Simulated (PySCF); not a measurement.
# C5H6F2: core binding energies at several levels of theory, part 3 of 4

PySCF 2.14.0. Atoms count from 0.

**6. Core-electron binding energies: HF, X2C**

The job: settings as JSON, then the geometry in Å.

```
{"job": {"kind": "xps", "xc": "HF"}, "charge": 0, "multiplicity": 1}
F     -2.999494    -0.266307    -0.036766
C     -1.731524     0.115912    -0.385882
C     -0.761895    -0.279312     0.713129
C      0.632447     0.040571     0.366871
C      1.788439     0.593241     0.517600
F      2.578174     1.350284     1.232744
C      1.731297    -0.239007    -0.688151
H     -1.717684     1.207758    -0.544427
H     -1.459840    -0.374397    -1.336399
H     -0.862563    -1.365209     0.884268
H     -1.043707     0.225831     1.649871
H      2.219273    -1.228845    -0.706953
H      1.660022     0.226603    -1.685908
```

Level: delta-SCF UKS HF, pcX-2 on the ionised atom, pcseg-1 elsewhere, spin-free X2C.

The log of the run:

```text
ground state, core basis on atom 0 (F), 159 functions
  cycle   1  E = -391.66101565  |g| = 7.17e-01
  cycle   2  E = -391.76429470  |g| = 3.95e-01
  cycle   3  E = -391.79058187  |g| = 7.87e-02
  cycle   4  E = -391.79235762  |g| = 2.12e-02
  cycle   5  E = -391.79250354  |g| = 5.54e-03
  cycle   6  E = -391.79251703  |g| = 2.19e-03
  cycle   7  E = -391.79251957  |g| = 9.06e-04
  cycle   8  E = -391.79251999  |g| = 2.47e-04
  E(ground) = -391.79251999 Eh
hole in F 1s of atom 0
  cycle   1  E = -365.48288188  |g| = 2.56e+00
  cycle   2  E = -366.15128672  |g| = 1.16e+00
  cycle   3  E = -366.37061920  |g| = 8.44e-02
  cycle   4  E = -366.37255591  |g| = 1.97e-02
  cycle   5  E = -366.37279948  |g| = 1.14e-02
  cycle   6  E = -366.37288079  |g| = 3.82e-03
  cycle   7  E = -366.37289305  |g| = 1.27e-03
  cycle   8  E = -366.37289461  |g| = 4.37e-04
  E(ion) = -366.37289461 Eh   <S^2> = 0.7614   hole on atom = 1.000   binding energy = 691.703 eV
ground state, core basis on atom 1 (C), 159 functions
  cycle   1  E = -391.74264791  |g| = 5.61e-02
  cycle   2  E = -391.74296631  |g| = 3.28e-02
  cycle   3  E = -391.74312878  |g| = 3.07e-03
  cycle   4  E = -391.74313150  |g| = 8.28e-04
  cycle   5  E = -391.74313171  |g| = 3.72e-04
  E(ground) = -391.74313171 Eh
hole in C 1s of atom 1
  cycle   1  E = -380.41644267  |g| = 1.48e+00
  cycle   2  E = -380.75416893  |g| = 7.98e-01
  cycle   3  E = -380.95066232  |g| = 1.50e-01
  cycle   4  E = -380.95862846  |g| = 4.72e-02
  cycle   5  E = -380.95971106  |g| = 1.89e-02
  cycle   6  E = -380.96033454  |g| = 1.20e-02
  cycle   7  E = -380.96071722  |g| = 6.57e-03
  cycle   8  E = -380.96081511  |g| = 3.16e-03
  cycle   9  E = -380.96084239  |g| = 1.81e-03
  cycle  10  E = -380.96085123  |g| = 1.13e-03
  cycle  11  E = -380.96085658  |g| = 7.28e-04
  cycle  12  E = -380.96085892  |g| = 6.20e-04
  cycle  13  E = -380.96086109  |g| = 5.49e-04
  cycle  14  E = -380.96086416  |g| = 4.43e-04
  E(ion) = -380.96086416 Eh   <S^2> = 0.7998   hole on atom = 1.000   binding energy = 293.400 eV
ground state, core basis on atom 2 (C), 159 functions
  cycle   1  E = -391.74008205  |g| = 2.81e-02
  cycle   2  E = -391.74018806  |g| = 5.44e-03
  cycle   3  E = -391.74019515  |g| = 2.72e-03
  cycle   4  E = -391.74019711  |g| = 7.16e-04
  cycle   5  E = -391.74019730  |g| = 2.42e-04
  E(ground) = -391.74019730 Eh
hole in C 1s of atom 2
  cycle   1  E = -380.47320828  |g| = 1.50e+00
  cycle   2  E = -380.80619493  |g| = 7.95e-01
  cycle   3  E = -381.01663743  |g| = 1.39e-01
  cycle   4  E = -381.02443720  |g| = 4.46e-02
  cycle   5  E = -381.02549040  |g| = 1.67e-02
  cycle   6  E = -381.02593340  |g| = 9.72e-03
  cycle   7  E = -381.02615813  |g| = 4.24e-03
  cycle   8  E = -381.02620448  |g| = 2.03e-03
  cycle   9  E = -381.02621579  |g| = 1.67e-03
  cycle  10  E = -381.02622478  |g| = 1.51e-03
  cycle  11  E = -381.02624690  |g| = 1.24e-03
  cycle  12  E = -381.02627517  |g| = 7.75e-04
  cycle  13  E = -381.02628694  |g| = 3.53e-04
  E(ion) = -381.02628694 Eh   <S^2> = 0.7930   hole on atom = 1.000   binding energy = 291.540 eV
ground state, core basis on atom 3 (C), 159 functions
  cycle   1  E = -391.74517454  |g| = 3.33e-02
  cycle   2  E = -391.74533026  |g| = 6.97e-03
  cycle   3  E = -391.74534219  |g| = 3.32e-03
  cycle   4  E = -391.74534479  |g| = 6.15e-04
  cycle   5  E = -391.74534494  |g| = 2.59e-04
  E(ground) = -391.74534494 Eh
hole in C 1s of atom 3
  cycle   1  E = -380.47766030  |g| = 1.51e+00
  cycle   2  E = -380.72488824  |g| = 9.73e-01
  cycle   3  E = -381.03749625  |g| = 1.64e-01
  cycle   4  E = -381.04948200  |g| = 4.44e-02
  cycle   5  E = -381.05097538  |g| = 2.33e-02
  cycle   6  E = -381.05226954  |g| = 1.71e-02
  cycle   7  E = -381.05343031  |g| = 1.26e-02
  cycle   8  E = -381.05429898  |g| = 8.87e-03
  cycle   9  E = -381.05476899  |g| = 4.98e-03
  cycle  10  E = -381.05493687  |g| = 2.53e-03
  cycle  11  E = -381.05497086  |g| = 1.07e-03
  cycle  12  E = -381.05497439  |g| = 6.30e-04
  cycle  13  E = -381.05497536  |g| = 3.64e-04
  E(ion) = -381.05497536 Eh   <S^2> = 0.9348   hole on atom = 1.000   binding energy = 290.900 eV
ground state, core basis on atom 4 (C), 159 functions
  cycle   1  E = -391.74853265  |g| = 3.71e-02
  cycle   2  E = -391.74874659  |g| = 1.37e-02
  cycle   3  E = -391.74878433  |g| = 5.90e-03
  cycle   4  E = -391.74879325  |g| = 7.15e-04
  cycle   5  E = -391.74879352  |g| = 3.30e-04
  E(ground) = -391.74879352 Eh
hole in C 1s of atom 4
  cycle   1  E = -380.40248654  |g| = 1.50e+00
  cycle   2  E = -380.65851199  |g| = 9.83e-01
  cycle   3  E = -380.96214555  |g| = 1.62e-01
  cycle   4  E = -380.97483413  |g| = 4.84e-02
  cycle   5  E = -380.97683656  |g| = 2.67e-02
  cycle   6  E = -380.97844749  |g| = 1.97e-02
  cycle   7  E = -380.97978276  |g| = 1.53e-02
  cycle   8  E = -380.98091614  |g| = 1.14e-02
  cycle   9  E = -380.98183735  |g| = 6.72e-03
  cycle  10  E = -380.98216847  |g| = 3.15e-03
  cycle  11  E = -380.98222336  |g| = 1.16e-03
  cycle  12  E = -380.98222779  |g| = 5.50e-04
  cycle  13  E = -380.98222850  |g| = 3.10e-04
  E(ion) = -380.98222850 Eh   <S^2> = 0.9881   hole on atom = 1.000   binding energy = 292.973 eV
ground state, core basis on atom 5 (F), 159 functions
  cycle   1  E = -391.79427121  |g| = 4.20e-02
  cycle   2  E = -391.79442327  |g| = 1.08e-02
  cycle   3  E = -391.79444265  |g| = 5.80e-03
  cycle   4  E = -391.79444822  |g| = 8.99e-04
  cycle   5  E = -391.79444867  |g| = 2.59e-04
  E(ground) = -391.79444867 Eh
hole in F 1s of atom 5
  cycle   1  E = -365.42811057  |g| = 2.56e+00
  cycle   2  E = -366.06660655  |g| = 1.21e+00
  cycle   3  E = -366.32346193  |g| = 1.31e-01
  cycle   4  E = -366.32872686  |g| = 6.46e-02
  cycle   5  E = -366.33058749  |g| = 1.38e-02
  cycle   6  E = -366.33080661  |g| = 6.19e-03
  cycle   7  E = -366.33085387  |g| = 2.75e-03
  cycle   8  E = -366.33087162  |g| = 1.86e-03
  cycle   9  E = -366.33088324  |g| = 1.65e-03
  cycle  10  E = -366.33089478  |g| = 1.54e-03
  cycle  11  E = -366.33091830  |g| = 1.38e-03
  cycle  12  E = -366.33095112  |g| = 1.17e-03
  cycle  13  E = -366.33098623  |g| = 8.84e-04
  cycle  14  E = -366.33100631  |g| = 5.88e-04
  cycle  15  E = -366.33101454  |g| = 2.21e-04
  E(ion) = -366.33101454 Eh   <S^2> = 0.7844   hole on atom = 1.000   binding energy = 692.895 eV
ground state, core basis on atom 6 (C), 159 functions
  cycle   1  E = -391.74040735  |g| = 6.13e-02
  cycle   2  E = -391.74079588  |g| = 3.69e-02
  cycle   3  E = -391.74100705  |g| = 3.28e-03
  cycle   4  E = -391.74101031  |g| = 7.49e-04
  cycle   5  E = -391.74101052  |g| = 3.56e-04
  E(ground) = -391.74101052 Eh
hole in C 1s of atom 6
  cycle   1  E = -380.47191828  |g| = 1.49e+00
  cycle   2  E = -380.79617749  |g| = 8.34e-01
  cycle   3  E = -381.02366733  |g| = 1.24e-01
  cycle   4  E = -381.03032360  |g| = 3.06e-02
  cycle   5  E = -381.03106899  |g| = 1.81e-02
  cycle   6  E = -381.03162544  |g| = 1.10e-02
  cycle   7  E = -381.03193259  |g| = 5.20e-03
  cycle   8  E = -381.03200988  |g| = 1.83e-03
  cycle   9  E = -381.03201861  |g| = 7.51e-04
  cycle  10  E = -381.03202012  |g| = 5.66e-04
  cycle  11  E = -381.03202107  |g| = 4.98e-04
  E(ion) = -381.03202107 Eh   <S^2> = 0.7985   hole on atom = 1.000   binding energy = 291.406 eV
```

Run time: 45 s. Hardware: 1 thread of Arm Neoverse V1, shared host; peak memory 0.57 GiB.

The holes in one table. −ε is the ground-state orbital energy:

| hole | stands for | environment | ΔSCF (eV) | −ε (eV) | ⟨S²⟩ |
| --- | --- | --- | --- | --- | --- |
| F1s on F0 | F0 | fluorine on an sp3 carbon | 691.70 | 715.9 | 0.761 |
| C1s on C1 | C1 | sp3 CH2 bonded to F | 293.40 | 308.2 | 0.800 |
| C1s on C2 | C2 | allylic sp3 CH2 | 291.54 | 306.6 | 0.793 |
| C1s on C3 | C3 | fully substituted alkene carbon | 290.90 (doubtful) | 306.6 | 0.935 |
| C1s on C4 | C4 | fully substituted alkene carbon bonded to F | 292.97 (doubtful) | 308.7 | 0.988 |
| F1s on F5 | F5 | vinylic fluorine | 692.90 | 717.5 | 0.784 |
| C1s on C6 | C6 | three-membered-ring carbon | 291.41 | 306.6 | 0.798 |

Doubtful: the ion did not converge, its hole moved, or its ⟨S²⟩ is well above 0.75.

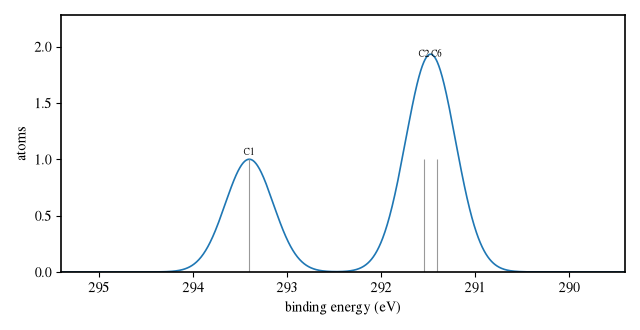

The C1s photoelectron lines, weighted by the number of atoms. Only 3 of the 5 C atoms are covered by sound results. Lines are broadened to a width of 0.60 eV (Gaussian).

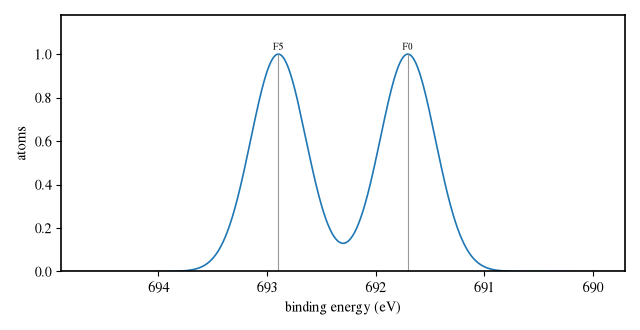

The F1s photoelectron lines, weighted by the number of atoms. Lines are broadened to a width of 0.60 eV (Gaussian).

**7. X-ray photoelectron lines: SCAN, X2C**

Settings changed since step 6:

```diff
@@ -1,2 +1,2 @@
-{"job": {"kind": "xps", "xc": "HF"}, "charge": 0, "multiplicity": 1}
+{"job": {"kind": "xps", "basis": "pcX-1"}, "charge": 0, "multiplicity": 1}
 F     -2.999494    -0.266307    -0.036766
```

Level: delta-SCF UKS SCAN, pcX-1 on the ionised atom, pcseg-1 elsewhere, spin-free X2C.

The log of the run:

```text
ground state, core basis on atom 0 (F), 138 functions
  cycle   1  E = -393.65518309  |g| = 6.58e-01
  cycle   2  E = -393.57481771  |g| = 9.75e-01
  cycle   3  E = -393.72405627  |g| = 1.42e-01
  cycle   4  E = -393.72772993  |g| = 6.84e-02
  cycle   5  E = -393.72864619  |g| = 2.97e-02
  cycle   6  E = -393.72884935  |g| = 4.49e-03
  cycle   7  E = -393.72885455  |g| = 1.34e-03
  cycle   8  E = -393.72885351  |g| = 6.24e-04
  cycle   9  E = -393.72885522  |g| = 1.36e-04
  E(ground) = -393.73342172 Eh
hole in F 1s of atom 0
  cycle   1  E = -367.39968338  |g| = 2.57e+00
  cycle   2  E = -365.90801653  |g| = 2.50e+00
  cycle   3  E = -367.50008128  |g| = 1.16e+00
  cycle   4  E = -368.21888431  |g| = 3.48e-01
  cycle   5  E = -368.22161938  |g| = 2.92e-01
  cycle   6  E = -368.25953613  |g| = 1.20e-01
  cycle   7  E = -368.26609710  |g| = 3.21e-02
  cycle   8  E = -368.26644044  |g| = 9.02e-03
  cycle   9  E = -368.26646453  |g| = 3.72e-03
  cycle  10  E = -368.26647097  |g| = 6.29e-04
  cycle  11  E = -368.26647036  |g| = 3.94e-04
  E(ion) = -368.27715141 Eh   <S^2> = 0.7567   hole on atom = 1.000   binding energy = 692.700 eV
ground state, core basis on atom 1 (C), 138 functions
  cycle   1  E = -393.73132849  |g| = 4.22e-02
  cycle   2  E = -393.73112917  |g| = 5.11e-02
  cycle   3  E = -393.73163008  |g| = 5.40e-03
  cycle   4  E = -393.73163193  |g| = 4.25e-03
  cycle   5  E = -393.73163414  |g| = 4.39e-04
  E(ground) = -393.73414739 Eh
hole in C 1s of atom 1
  cycle   1  E = -382.40547475  |g| = 1.50e+00
  cycle   2  E = -379.56966976  |g| = 2.51e+00
  cycle   3  E = -382.44967758  |g| = 1.06e+00
  cycle   4  E = -382.88126183  |g| = 4.36e-01
  cycle   5  E = -382.94316175  |g| = 1.76e-01
  cycle   6  E = -382.95193420  |g| = 5.77e-02
  cycle   7  E = -382.95311775  |g| = 2.93e-02
  cycle   8  E = -382.95350320  |g| = 1.13e-02
  cycle   9  E = -382.95357602  |g| = 2.43e-03
  cycle  10  E = -382.95358076  |g| = 1.70e-03
  cycle  11  E = -382.95358284  |g| = 7.60e-04
  cycle  12  E = -382.95358385  |g| = 4.74e-04
  E(ion) = -382.95677436 Eh   <S^2> = 0.7725   hole on atom = 1.000   binding energy = 293.267 eV
ground state, core basis on atom 2 (C), 138 functions
  cycle   1  E = -393.73206742  |g| = 4.53e-02
  cycle   2  E = -393.73180911  |g| = 5.48e-02
  cycle   3  E = -393.73250952  |g| = 5.07e-03
  cycle   4  E = -393.73251185  |g| = 4.79e-03
  cycle   5  E = -393.73251448  |g| = 1.24e-03
  cycle   6  E = -393.73251481  |g| = 3.99e-04
  E(ground) = -393.73526771 Eh
hole in C 1s of atom 2
  cycle   1  E = -382.45798013  |g| = 1.51e+00
  cycle   2  E = -381.36789681  |g| = 2.06e+00
  cycle   3  E = -382.80549149  |g| = 6.56e-01
  cycle   4  E = -382.91728846  |g| = 4.58e-01
  cycle   5  E = -383.01460702  |g| = 8.60e-02
  cycle   6  E = -383.01675788  |g| = 5.13e-02
  cycle   7  E = -383.01771832  |g| = 1.15e-02
  cycle   8  E = -383.01777438  |g| = 4.06e-03
  cycle   9  E = -383.01778907  |g| = 2.00e-03
  cycle  10  E = -383.01779244  |g| = 1.58e-03
  cycle  11  E = -383.01779631  |g| = 7.30e-04
  cycle  12  E = -383.01779844  |g| = 5.26e-04
  cycle  13  E = -383.01779840  |g| = 3.14e-04
  E(ion) = -383.02036532 Eh   <S^2> = 0.7695   hole on atom = 1.000   binding energy = 291.567 eV
ground state, core basis on atom 3 (C), 138 functions
  cycle   1  E = -393.73317858  |g| = 4.33e-02
  cycle   2  E = -393.73254667  |g| = 6.60e-02
  cycle   3  E = -393.73349524  |g| = 1.84e-02
  cycle   4  E = -393.73357515  |g| = 4.68e-03
  cycle   5  E = -393.73357930  |g| = 1.37e-03
  cycle   6  E = -393.73358014  |g| = 3.11e-04
  E(ground) = -393.73678294 Eh
hole in C 1s of atom 3
  cycle   1  E = -382.46063127  |g| = 1.52e+00
  cycle   2  E = -381.25264815  |g| = 2.15e+00
  cycle   3  E = -382.86264147  |g| = 6.50e-01
  cycle   4  E = -382.98718696  |g| = 3.57e-01
  cycle   5  E = -383.02979823  |g| = 1.11e-01
  cycle   6  E = -383.03447698  |g| = 3.37e-02
  cycle   7  E = -383.03501854  |g| = 1.13e-02
  cycle   8  E = -383.03511201  |g| = 6.87e-03
  cycle   9  E = -383.03516555  |g| = 3.08e-03
  cycle  10  E = -383.03518793  |g| = 2.29e-03
  cycle  11  E = -383.03519400  |g| = 8.50e-04
  cycle  12  E = -383.03519377  |g| = 3.72e-04
  E(ion) = -383.03862609 Eh   <S^2> = 0.7994   hole on atom = 1.000   binding energy = 291.112 eV
ground state, core basis on atom 4 (C), 138 functions
  cycle   1  E = -393.73195728  |g| = 4.70e-02
  cycle   2  E = -393.72985310  |g| = 1.02e-01
  cycle   3  E = -393.73239913  |g| = 1.15e-02
  cycle   4  E = -393.73242244  |g| = 6.59e-03
  cycle   5  E = -393.73242824  |g| = 1.05e-03
  cycle   6  E = -393.73242895  |g| = 2.68e-04
  E(ground) = -393.73579850 Eh
hole in C 1s of atom 4
  cycle   1  E = -382.38882965  |g| = 1.51e+00
  cycle   2  E = -376.07740620  |g| = 3.50e+00
  cycle   3  E = -382.45685175  |g| = 1.15e+00
  cycle   4  E = -382.88999685  |g| = 4.51e-01
  cycle   5  E = -382.92830383  |g| = 2.93e-01
  cycle   6  E = -382.95465060  |g| = 1.24e-01
  cycle   7  E = -382.96134238  |g| = 2.93e-02
  cycle   8  E = -382.96177701  |g| = 9.83e-03
  cycle   9  E = -382.96187532  |g| = 5.25e-03
  cycle  10  E = -382.96191660  |g| = 3.73e-03
  cycle  11  E = -382.96194770  |g| = 1.74e-03
  cycle  12  E = -382.96195752  |g| = 6.78e-04
  cycle  13  E = -382.96195842  |g| = 5.88e-04
  cycle  14  E = -382.96195871  |g| = 2.12e-04
  E(ion) = -382.96534758 Eh   <S^2> = 0.8141   hole on atom = 1.000   binding energy = 293.079 eV
ground state, core basis on atom 5 (F), 138 functions
  cycle   1  E = -393.73045744  |g| = 4.18e-02
  cycle   2  E = -393.72990788  |g| = 5.67e-02
  cycle   3  E = -393.73060342  |g| = 1.73e-02
  cycle   4  E = -393.73064830  |g| = 1.23e-02
  cycle   5  E = -393.73067995  |g| = 1.44e-03
  cycle   6  E = -393.73068259  |g| = 3.56e-04
  E(ground) = -393.73495881 Eh
hole in F 1s of atom 5
  cycle   1  E = -367.33933099  |g| = 2.57e+00
  cycle   2  E = -364.71421012  |g| = 2.79e+00
  cycle   3  E = -365.69902992  |g| = 2.06e+00
  cycle   4  E = -368.15267401  |g| = 4.12e-01
  cycle   5  E = -368.16186165  |g| = 3.58e-01
  cycle   6  E = -368.22151168  |g| = 1.01e-01
  cycle   7  E = -368.22557473  |g| = 5.19e-02
  cycle   8  E = -368.22669770  |g| = 9.51e-03
  cycle   9  E = -368.22674237  |g| = 3.20e-03
  cycle  10  E = -368.22676207  |g| = 2.62e-03
  cycle  11  E = -368.22678350  |g| = 2.24e-03
  cycle  12  E = -368.22681129  |g| = 2.03e-03
  cycle  13  E = -368.22685150  |g| = 1.50e-03
  cycle  14  E = -368.22687274  |g| = 7.92e-04
  cycle  15  E = -368.22687399  |g| = 4.35e-04
  E(ion) = -368.23757869 Eh   <S^2> = 0.7712   hole on atom = 1.000   binding energy = 693.819 eV
ground state, core basis on atom 6 (C), 138 functions
  cycle   1  E = -393.73308269  |g| = 3.65e-02
  cycle   2  E = -393.73285032  |g| = 4.76e-02
  cycle   3  E = -393.73330844  |g| = 6.78e-03
  cycle   4  E = -393.73330859  |g| = 6.77e-03
  cycle   5  E = -393.73331919  |g| = 1.41e-03
  cycle   6  E = -393.73332015  |g| = 1.91e-04
  E(ground) = -393.73536520 Eh
hole in C 1s of atom 6
  cycle   1  E = -382.46020050  |g| = 1.50e+00
  cycle   2  E = -381.58576543  |g| = 1.95e+00
  cycle   3  E = -382.94276988  |g| = 4.58e-01
  cycle   4  E = -382.99278996  |g| = 3.09e-01
  cycle   5  E = -383.02173003  |g| = 8.21e-02
  cycle   6  E = -383.02374453  |g| = 3.86e-02
  cycle   7  E = -383.02445530  |g| = 1.41e-02
  cycle   8  E = -383.02455877  |g| = 4.29e-03
  cycle   9  E = -383.02457876  |g| = 1.66e-03
  cycle  10  E = -383.02458297  |g| = 9.57e-04
  cycle  11  E = -383.02458428  |g| = 3.55e-04
  E(ion) = -383.02688515 Eh   <S^2> = 0.7741   hole on atom = 1.000   binding energy = 291.393 eV
```

Wall time 47 s (1 thread of Arm Neoverse V1, shared host); peak memory 0.45 GiB.

The holes in one table. −ε is the ground-state orbital energy:

| hole | stands for | environment | ΔSCF (eV) | −ε (eV) | ⟨S²⟩ |
| --- | --- | --- | --- | --- | --- |
| F1s on F0 | F0 | fluorine on an sp3 carbon | 692.70 | 666.0 | 0.757 |
| C1s on C1 | C1 | sp3 CH2 bonded to F | 293.27 | 275.8 | 0.772 |
| C1s on C2 | C2 | allylic sp3 CH2 | 291.57 | 274.4 | 0.769 |
| C1s on C3 | C3 | fully substituted alkene carbon | 291.11 | 274.4 | 0.799 |
| C1s on C4 | C4 | fully substituted alkene carbon bonded to F | 293.08 | 276.3 | 0.814 |
| F1s on F5 | F5 | vinylic fluorine | 693.82 | 667.6 | 0.771 |
| C1s on C6 | C6 | three-membered-ring carbon | 291.39 | 274.4 | 0.774 |

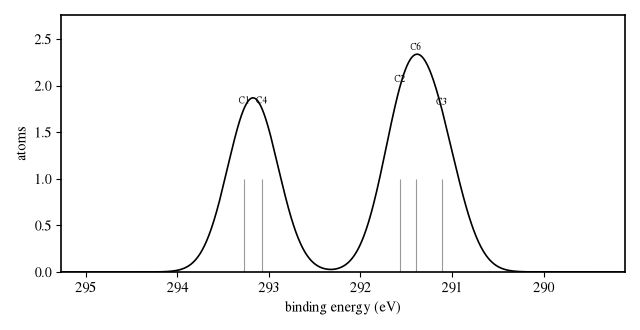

The C1s photoelectron lines, weighted by the number of atoms. Lines are broadened to a width of 0.60 eV (Gaussian).

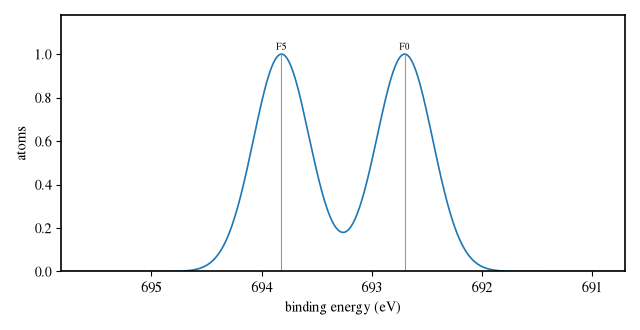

The F1s photoelectron lines, weighted by the number of atoms. Lines are broadened to a width of 0.60 eV (Gaussian).

(Part 3 of 4 ends here.)
